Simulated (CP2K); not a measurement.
# 2-aminothiophene: bond lengths and angles

2-aminothiophene (C₄H₅NS), its geometry optimised with PBE in CP2K. Hydrogen atoms carry no label.

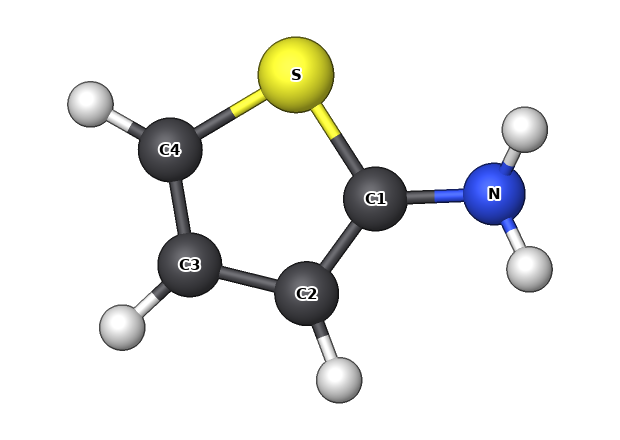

The atoms other than hydrogen don't lie in one plane. Among the bonds without hydrogen the shortest is a C–C bond with 1.372 Å, the longest a C–S bond with 1.738 Å.

| bond | length (Å) |
| --- | --- |
| N–C1 | 1.400 |
| C1–C2 | 1.381 |
| C1–S | 1.738 |
| C2–C3 | 1.426 |
| C3–C4 | 1.372 |
| C4–S | 1.731 |

| angle | degrees |
| --- | --- |
| N–C1–C2 | 128.5 |
| N–C1–S | 120.4 |
| C2–C1–S | 110.9 |
| C1–C2–C3 | 112.5 |
| C2–C3–C4 | 113.3 |
| C3–C4–S | 111.1 |
| C1–S–C4 | 92.2 |

Run time: 7.7 min on 2 threads of Arm Neoverse V1, shared host (CP2K, relaxation, PBE, C4H5NS, 11 atoms, basis TZV2P-MOLOPT).
